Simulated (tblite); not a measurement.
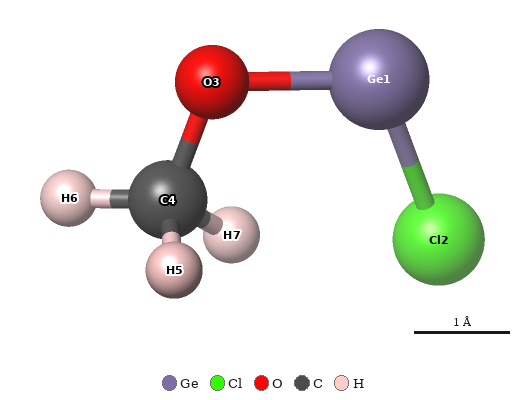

**Figure 1.** The input geometry (ball-and-stick view, seen at a tilt; atoms are numbered from 1 in the order of the input). Sticks mark near contacts. Bond lengths as drawn: Cl–Ge 2.15 Å, C–H 1.11 to 1.12 Å, C–O 1.37 Å and Ge–O 1.80 Å.

## CH₃ClGeO: geometry relaxation

The run: geometry relaxation of CH₃ClGeO, multiplicity 3, SMILES C[O][Ge][Cl]. Method and program: GFN2-xTB geometry optimisation, gas phase (tblite 0.8.0).

Input:
```
{"job": {"kind": "relax", "xc": "GFN2-xTB", "basis": "xTB"}, "charge": 0, "multiplicity": 3}
Ge     1.462589     1.147402     0.036315
Cl     2.244408    -0.852458    -0.016292
O     -0.326194     1.206419    -0.129302
C     -0.787454    -0.070888     0.014308
H     -1.015020    -0.350547     1.060176
H     -1.669995    -0.296153    -0.637341
H      0.049141    -0.736982    -0.321112
```

The first line tells a small driver script what to run in tblite; the rest is the geometry in Å.

Run on 1 CPU thread, shared host.

Launch command:
```bash
OMP_NUM_THREADS=1 python <driver script> task.json out
```

Output:
```
step      E/eV     max force
  0    -384.85808    2.517
  1    -385.02876    1.808
  2    -385.20153    0.703
  3    -385.23331    0.385
  4    -385.24735    0.352
  5    -385.25312    0.314
  6    -385.25779    0.231
  7    -385.26171    0.169
  8    -385.26509    0.167
  9    -385.26787    0.158
 10    -385.27093    0.235
 11    -385.27524    0.266
 12    -385.28027    0.203
 13    -385.28424    0.251
 14    -385.28779    0.258
 15    -385.29263    0.275
 16    -385.29887    0.326
 17    -385.30522    0.291
 18    -385.31015    0.181
 19    -385.31313    0.155
 20    -385.31507    0.163
 21    -385.31775    0.163
 22    -385.32134    0.203
 23    -385.32500    0.203
 24    -385.32791    0.190
 25    -385.33015    0.190
 26    -385.33246    0.196
 27    -385.33521    0.182
 28    -385.33774    0.139
 29    -385.34023    0.165
 30    -385.34402    0.198
 31    -385.35246    0.290
 32    -385.36276    0.401
 33    -385.38463    0.412
 34    -385.42094    0.527
 35    -385.42319    0.608
 36    -385.43120    0.524
 37    -385.43116    0.649
 38    -385.46038    0.194
 39    -385.46428    0.194
 40    -385.46727    0.175
 41    -385.47227    0.191
 42    -385.47385    0.192
 43    -385.47705    0.174
 44    -385.47924    0.142
 45    -385.48144    0.110
 46    -385.48283    0.091
 47    -385.48366    0.068
 48    -385.48401    0.065
 49    -385.48418    0.035
 50    -385.48426    0.024
 51    -385.48430    0.018
 52    -385.48435    0.022
 53    -385.48445    0.032
 54    -385.48460    0.043
 55    -385.48480    0.059
 56    -385.48509    0.074
 57    -385.48564    0.092
 58    -385.48675    0.160
 59    -385.48841    0.233
 60    -385.49098    0.221
 61    -385.49355    0.093
 62    -385.49442    0.150
 63    -385.49543    0.095
 64    -385.49611    0.050
 65    -385.49649    0.066
 66    -385.49661    0.028
 67    -385.49675    0.022
 68    -385.49693    0.022
 69    -385.49705    0.021
 70    -385.49713    0.019
 71    -385.49716    0.015
 72    -385.49717    0.002
```

Trajectory as extended XYZ (Å, eV, eV/Å), 25 frames, from step=0 to step=72:
```
7
Properties=species:S:1:pos:R:3:forces:R:3 step=0 energy=-384.85808
Ge    1.4626    1.1474    0.0363    1.7910   1.7520   0.2440
Cl    2.2444   -0.8525   -0.0163    0.6560  -1.1290  -0.0490
O    -0.3262    1.2064   -0.1293   -1.8250   0.1240  -0.1240
C    -0.7875   -0.0709    0.0143   -0.1080  -1.1260  -0.1830
H    -1.0150   -0.3505    1.0602   -0.0830   0.2520  -0.2800
H    -1.6700   -0.2962   -0.6373    0.5980   0.4140   0.3400
H     0.0491   -0.7370   -0.3211   -1.0290  -0.2860   0.0520
7
Properties=species:S:1:pos:R:3:forces:R:3 step=3 energy=-385.23331
Ge    1.5651    1.2593    0.0495    0.1850   0.3130  -0.0140
Cl    2.2879   -0.9196   -0.0194    0.1330  -0.0510  -0.0140
O    -0.4224    1.1990   -0.1343    0.2350   0.0060   0.0410
C    -0.7964   -0.0993    0.0162   -0.1250   0.2700   0.0620
H    -1.0253   -0.3410    1.0517   -0.1550  -0.1080   0.2450
H    -1.6511   -0.2792   -0.6300   -0.2770  -0.1600  -0.2150
H    -0.0003   -0.7725   -0.3270    0.0040  -0.2690  -0.1050
7
Properties=species:S:1:pos:R:3:forces:R:3 step=6 energy=-385.25779
Ge    1.6001    1.3039    0.0495    0.0550  -0.0110  -0.0460
Cl    2.3053   -0.9317   -0.0215   -0.0120   0.1450  -0.0140
O    -0.4150    1.1960   -0.1299    0.1780  -0.1290   0.0700
C    -0.8103   -0.0915    0.0195   -0.0290  -0.1020  -0.0230
H    -1.0405   -0.3467    1.0643   -0.0740   0.0140  -0.1110
H    -1.6667   -0.2890   -0.6428    0.0240   0.0040   0.0380
H    -0.0155   -0.7943   -0.3324   -0.1430   0.0780   0.0860
7
Properties=species:S:1:pos:R:3:forces:R:3 step=9 energy=-385.26787
Ge    1.6192    1.3161    0.0414    0.0660  -0.0840  -0.0390
Cl    2.3105   -0.9107   -0.0245    0.0340   0.1210  -0.0130
O    -0.3799    1.1792   -0.1178   -0.1150  -0.0150   0.0070
C    -0.8205   -0.0969    0.0194    0.0530  -0.0280   0.0290
H    -1.0606   -0.3496    1.0592   -0.1040   0.0070  -0.0180
H    -1.6748   -0.2932   -0.6466    0.0470   0.1490   0.0180
H    -0.0365   -0.7981   -0.3242    0.0200  -0.1500   0.0160
7
Properties=species:S:1:pos:R:3:forces:R:3 step=12 energy=-385.28027
Ge    1.6579    1.3159    0.0221   -0.1410  -0.0200  -0.0130
Cl    2.3281   -0.8580   -0.0317    0.1940  -0.0410  -0.0130
O    -0.3563    1.1547   -0.1002    0.0300   0.1520  -0.0390
C    -0.8230   -0.1131    0.0245    0.0000   0.0660   0.0380
H    -1.1104   -0.3520    1.0491   -0.0630  -0.0510   0.1860
H    -1.6748   -0.2658   -0.6486   -0.0520   0.0840  -0.1320
H    -0.0639   -0.8350   -0.3085    0.0310  -0.1890  -0.0270
7
Properties=species:S:1:pos:R:3:forces:R:3 step=15 energy=-385.29263
Ge    1.6701    1.3162    0.0061   -0.1840   0.0020   0.0260
Cl    2.3733   -0.8250   -0.0397    0.2220  -0.0710  -0.0200
O    -0.3402    1.1476   -0.0912    0.0630  -0.1510   0.0110
C    -0.8252   -0.1214    0.0335   -0.0700  -0.0410  -0.0230
H    -1.1558   -0.3571    1.0574    0.0880   0.0700  -0.1310
H    -1.6752   -0.2290   -0.6630    0.0810   0.0260   0.0450
H    -0.0895   -0.8844   -0.2964   -0.2000   0.1650   0.0910
7
Properties=species:S:1:pos:R:3:forces:R:3 step=18 energy=-385.31015
Ge    1.6443    1.3107   -0.0055    0.1160  -0.0690   0.0710
Cl    2.4643   -0.8033   -0.0517    0.1000   0.0470  -0.0270
O    -0.3118    1.1286   -0.0829   -0.1050  -0.1080   0.0210
C    -0.8392   -0.1292    0.0403   -0.0530  -0.0020  -0.0510
H    -1.1906   -0.3539    1.0584    0.0380   0.1150  -0.1340
H    -1.6702   -0.1856   -0.6789   -0.0700  -0.0550   0.0880
H    -0.1392   -0.9203   -0.2728   -0.0260   0.0720   0.0320
7
Properties=species:S:1:pos:R:3:forces:R:3 step=21 energy=-385.31775
Ge    1.6684    1.3124   -0.0066    0.0300  -0.0910   0.0740
Cl    2.5307   -0.7754   -0.0640    0.0740   0.0280  -0.0270
O    -0.2984    1.1029   -0.0712    0.0170   0.1460  -0.0720
C    -0.8576   -0.1370    0.0387   -0.0010   0.0160  -0.0090
H    -1.2234   -0.3411    1.0470   -0.0590   0.0090   0.1220
H    -1.6840   -0.1693   -0.6815   -0.1300  -0.0710  -0.0340
H    -0.1782   -0.9457   -0.2557    0.0700  -0.0360  -0.0540
7
Properties=species:S:1:pos:R:3:forces:R:3 step=24 energy=-385.32791
Ge    1.6747    1.2803    0.0248   -0.0120  -0.0200   0.0720
Cl    2.6316   -0.7635   -0.0829   -0.0060   0.0220  -0.0310
O    -0.3071    1.1029   -0.0846    0.0490   0.0010  -0.1840
C    -0.8802   -0.1337    0.0305    0.0180   0.0090   0.0890
H    -1.2394   -0.3115    1.0484   -0.0740  -0.0640   0.0510
H    -1.7225   -0.1748   -0.6796    0.0800  -0.0110   0.0500
H    -0.1996   -0.9529   -0.2498   -0.0550   0.0630  -0.0480
7
Properties=species:S:1:pos:R:3:forces:R:3 step=27 energy=-385.33521
Ge    1.6639    1.2453    0.0658    0.0130   0.0800   0.1010
Cl    2.6904   -0.7608   -0.0997   -0.0520   0.0120  -0.0460
O    -0.3155    1.1096   -0.1296   -0.0060  -0.1660  -0.0740
C    -0.8887   -0.1250    0.0353    0.0160   0.0100  -0.0190
H    -1.2469   -0.2977    1.0589    0.0380   0.0520  -0.0700
H    -1.7370   -0.1860   -0.6665    0.0400   0.0450   0.0750
H    -0.2089   -0.9385   -0.2574   -0.0470  -0.0320   0.0320
7
Properties=species:S:1:pos:R:3:forces:R:3 step=30 energy=-385.34402
Ge    1.6917    1.2372    0.1154   -0.0900   0.0110   0.1250
Cl    2.8092   -0.7129   -0.1396   -0.0830   0.0390  -0.0570
O    -0.2881    1.0650   -0.1739    0.0910   0.0280   0.0000
C    -0.9128   -0.1305    0.0421    0.0300  -0.0730  -0.0830
H    -1.3043   -0.2713    1.0571    0.1370   0.1380   0.0350
H    -1.7605   -0.1645   -0.6540   -0.1270   0.0420  -0.0800
H    -0.2776   -0.9761   -0.2402    0.0430  -0.1840   0.0600
7
Properties=species:S:1:pos:R:3:forces:R:3 step=33 energy=-385.38463
Ge    1.7194    1.2100    0.2939   -0.2250  -0.2860   0.0290
Cl    3.0779   -0.5429   -0.2719   -0.1590   0.1930  -0.0060
O    -0.1666    0.8961   -0.2949    0.2540   0.1520   0.0340
C    -0.9619   -0.1675    0.0282   -0.0560  -0.0550  -0.0440
H    -1.4058   -0.1475    1.0312    0.3110   0.1340   0.2350
H    -1.8407   -0.0750   -0.6243    0.0000  -0.1020  -0.2810
H    -0.4647   -1.1264   -0.1555   -0.1240  -0.0360   0.0340
7
Properties=species:S:1:pos:R:3:forces:R:3 step=36 energy=-385.43120
Ge    1.5888    1.1605    0.4156    0.2400   0.1310   0.2960
Cl    2.9189   -0.4505   -0.3253    0.1720  -0.0970  -0.0780
O    -0.0382    0.8031   -0.3730   -0.2680   0.1830  -0.4110
C    -0.9263   -0.1849   -0.0089   -0.1860   0.1230   0.2510
H    -1.2798   -0.0613    1.0188    0.0470  -0.0070   0.2550
H    -1.8338   -0.0469   -0.6162    0.2290  -0.2290  -0.1700
H    -0.4722   -1.1731   -0.1043   -0.2350  -0.1050  -0.1430
7
Properties=species:S:1:pos:R:3:forces:R:3 step=39 energy=-385.46428
Ge    1.6008    1.1349    0.4358    0.0940  -0.0470   0.0160
Cl    2.9921   -0.4596   -0.3317   -0.0060   0.0640   0.0050
O    -0.0696    0.8249   -0.3956   -0.1080   0.0240   0.0050
C    -0.9422   -0.1718   -0.0017   -0.0260   0.0360   0.0640
H    -1.2891   -0.0526    1.0339    0.1030   0.0310   0.0350
H    -1.8472   -0.0674   -0.6170    0.1330  -0.1010  -0.1000
H    -0.4873   -1.1617   -0.1170   -0.1900  -0.0080  -0.0260
7
Properties=species:S:1:pos:R:3:forces:R:3 step=42 energy=-385.47385
Ge    1.6121    1.1069    0.4517   -0.0090  -0.0170  -0.0190
Cl    3.0456   -0.4209   -0.3463    0.0110   0.0260  -0.0110
O    -0.0675    0.8142   -0.3976   -0.0520  -0.1710   0.0700
C    -0.9559   -0.1719    0.0020    0.0190   0.0350  -0.0040
H    -1.2897   -0.0279    1.0395   -0.0010  -0.0100  -0.0730
H    -1.8455   -0.0698   -0.6357    0.0650  -0.0050   0.0260
H    -0.5417   -1.1838   -0.1068   -0.0330   0.1430   0.0110
7
Properties=species:S:1:pos:R:3:forces:R:3 step=45 energy=-385.48144
Ge    1.6307    1.0610    0.4815    0.0090  -0.0450  -0.0130
Cl    3.1771   -0.3111   -0.3923   -0.0090   0.0260   0.0010
O    -0.0201    0.7240   -0.3938   -0.0150  -0.0880  -0.0070
C    -0.9852   -0.1827    0.0043   -0.0560   0.0400   0.0170
H    -1.3374    0.0186    1.0218   -0.0130  -0.0050   0.0700
H    -1.8502   -0.0385   -0.6525   -0.0210   0.0400  -0.0780
H    -0.6574   -1.2244   -0.0623    0.1050   0.0310   0.0100
7
Properties=species:S:1:pos:R:3:forces:R:3 step=48 energy=-385.48401
Ge    1.6359    1.0172    0.4924    0.0060   0.0120   0.0280
Cl    3.2382   -0.2555   -0.4116    0.0080  -0.0130  -0.0220
O    -0.0067    0.6832   -0.3930    0.0190   0.0560  -0.0250
C    -1.0037   -0.1832    0.0076   -0.0480  -0.0290   0.0070
H    -1.3609    0.0382    1.0207   -0.0050   0.0010   0.0110
H    -1.8547   -0.0238   -0.6659    0.0020   0.0150  -0.0280
H    -0.6907   -1.2293   -0.0434    0.0170  -0.0410   0.0290
7
Properties=species:S:1:pos:R:3:forces:R:3 step=51 energy=-385.48430
Ge    1.6365    1.0180    0.4928   -0.0020  -0.0010   0.0100
Cl    3.2387   -0.2587   -0.4117   -0.0030  -0.0040  -0.0160
O    -0.0096    0.6875   -0.3933    0.0020   0.0060   0.0060
C    -1.0049   -0.1841    0.0076    0.0060   0.0090  -0.0040
H    -1.3605    0.0376    1.0215   -0.0130  -0.0050  -0.0050
H    -1.8546   -0.0232   -0.6675    0.0060  -0.0060  -0.0100
H    -0.6882   -1.2303   -0.0426    0.0040   0.0010   0.0170
7
Properties=species:S:1:pos:R:3:forces:R:3 step=54 energy=-385.48460
Ge    1.6383    1.0174    0.4963   -0.0160  -0.0040   0.0030
Cl    3.2336   -0.2605   -0.4177   -0.0020  -0.0030  -0.0150
O    -0.0112    0.6922   -0.3900    0.0150  -0.0030   0.0180
C    -1.0044   -0.1836    0.0070    0.0150   0.0250   0.0120
H    -1.3648    0.0347    1.0193   -0.0300   0.0300   0.0090
H    -1.8503   -0.0252   -0.6733    0.0030  -0.0220  -0.0030
H    -0.6837   -1.2281   -0.0348    0.0150  -0.0220  -0.0230
7
Properties=species:S:1:pos:R:3:forces:R:3 step=57 energy=-385.48564
Ge    1.6457    0.9848    0.5242   -0.0070  -0.0010  -0.0050
Cl    3.2513   -0.2262   -0.4594   -0.0050  -0.0040  -0.0100
O    -0.0008    0.6821   -0.3754   -0.0090   0.0060   0.0380
C    -1.0089   -0.1808    0.0082   -0.0240  -0.0660   0.0460
H    -1.3991    0.0501    1.0078   -0.0200   0.0860  -0.0260
H    -1.8362   -0.0339   -0.6995    0.0460  -0.0200   0.0260
H    -0.6944   -1.2293    0.0008    0.0190   0.0000  -0.0700
7
Properties=species:S:1:pos:R:3:forces:R:3 step=60 energy=-385.49098
Ge    1.6634    0.8984    0.5981    0.0240   0.0150  -0.0060
Cl    3.2299   -0.1765   -0.5833   -0.0010  -0.0050  -0.0060
O     0.0032    0.7121   -0.3033   -0.0760   0.0110   0.0300
C    -1.0058   -0.1710    0.0214   -0.1490  -0.1590   0.0360
H    -1.5074    0.0942    0.9658    0.0660   0.0290  -0.1370
H    -1.7681   -0.1002   -0.7737    0.1560   0.0390   0.1000
H    -0.6578   -1.2102    0.0818   -0.0200   0.0700  -0.0170
7
Properties=species:S:1:pos:R:3:forces:R:3 step=63 energy=-385.49543
Ge    1.6801    0.8747    0.6176    0.0050  -0.0050   0.0130
Cl    3.2082   -0.1647   -0.6487   -0.0100   0.0050  -0.0050
O    -0.0073    0.7358   -0.2402   -0.0010  -0.0230  -0.0090
C    -1.0086   -0.1770    0.0353    0.0640   0.0680  -0.0180
H    -1.5757    0.1073    0.9282   -0.0110  -0.0330   0.0390
H    -1.7016   -0.1268   -0.8133   -0.0220  -0.0240  -0.0410
H    -0.6376   -1.2024    0.1279   -0.0250   0.0120   0.0220
7
Properties=species:S:1:pos:R:3:forces:R:3 step=66 energy=-385.49661
Ge    1.6890    0.8510    0.6463    0.0070  -0.0180  -0.0160
Cl    3.1843   -0.1400   -0.6964   -0.0060   0.0110   0.0110
O     0.0010    0.7363   -0.2138    0.0020   0.0190   0.0020
C    -1.0058   -0.1734    0.0384   -0.0160  -0.0030  -0.0030
H    -1.6091    0.1180    0.9072    0.0060   0.0000  -0.0250
H    -1.6649   -0.1491   -0.8409    0.0090   0.0000   0.0260
H    -0.6370   -1.1960    0.1659   -0.0030  -0.0080   0.0050
7
Properties=species:S:1:pos:R:3:forces:R:3 step=69 energy=-385.49705
Ge    1.7008    0.8118    0.6640   -0.0030  -0.0080   0.0030
Cl    3.1894   -0.1003   -0.7364    0.0020   0.0020   0.0000
O     0.0060    0.7324   -0.1851   -0.0010   0.0080  -0.0050
C    -1.0109   -0.1728    0.0434    0.0190  -0.0010   0.0050
H    -1.6444    0.1349    0.8838    0.0020  -0.0070  -0.0140
H    -1.6334   -0.1642   -0.8610   -0.0200   0.0060  -0.0020
H    -0.6501   -1.1949    0.1981    0.0000   0.0010   0.0130
7
Properties=species:S:1:pos:R:3:forces:R:3 step=72 energy=-385.49717
Ge    1.7037    0.7913    0.6715   -0.0010   0.0000   0.0010
Cl    3.1972   -0.0809   -0.7481    0.0010   0.0000  -0.0010
O     0.0089    0.7282   -0.1803    0.0000   0.0010  -0.0010
C    -1.0128   -0.1722    0.0437    0.0000  -0.0010   0.0000
H    -1.6530    0.1422    0.8760    0.0000   0.0010   0.0010
H    -1.6294   -0.1674   -0.8653   -0.0010   0.0010  -0.0010
H    -0.6572   -1.1944    0.2093    0.0010  -0.0010   0.0010
```

Results in brief:

- outcome: converged
- total energy: −385.4972 eV
- wall time: 0.81 s
- peak memory: 0.18 GiB

Hardware used: one thread of Arm Neoverse V2. The machine was shared with other jobs.
